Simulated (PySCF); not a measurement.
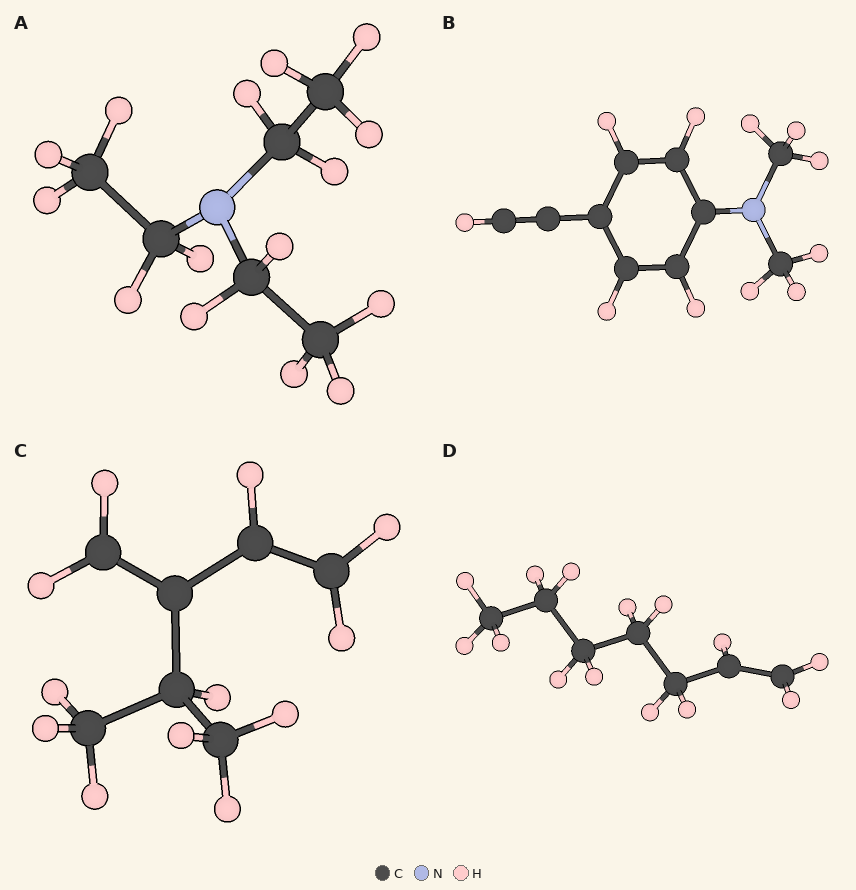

The picture comes from a calculation with PySCF.

```xyz
21
charge 0, multiplicity 1
C     3.9525    0.2373   -0.4880
C     2.9504   -0.2991    0.2095
C     1.6561    0.3782    0.5295
C     0.4411   -0.3429   -0.0518
C    -0.8820    0.3235    0.2951
C    -2.0969   -0.3874   -0.2851
C    -3.4149    0.2867    0.0609
H     3.8909    1.2593   -0.8770
H     4.8706   -0.3191   -0.6949
H     3.0552   -1.3290    0.5769
H     1.5392    0.4355    1.6279
H     1.6813    1.4198    0.1667
H     0.5501   -0.4048   -1.1488
H     0.4302   -1.3882    0.3069
H    -0.8680    1.3705   -0.0591
H    -0.9840    0.3839    1.3943
H    -2.1092   -1.4323    0.0727
H    -1.9885   -0.4508   -1.3824
H    -3.4460    1.3212   -0.3176
H    -3.5658    0.3327    1.1515
H    -4.2730   -0.2507   -0.3707
```

**Which picture belongs to the input above?**

D. The file holds C7H14, `C=CCCCCC`.

Time and hardware: 4 timed runs behind this (inputs of 19 to 22 atoms) needed 25 s to 3.5 min of wall time each, on one thread of Arm Neoverse V2. The hosts were shared, so the times are rough.
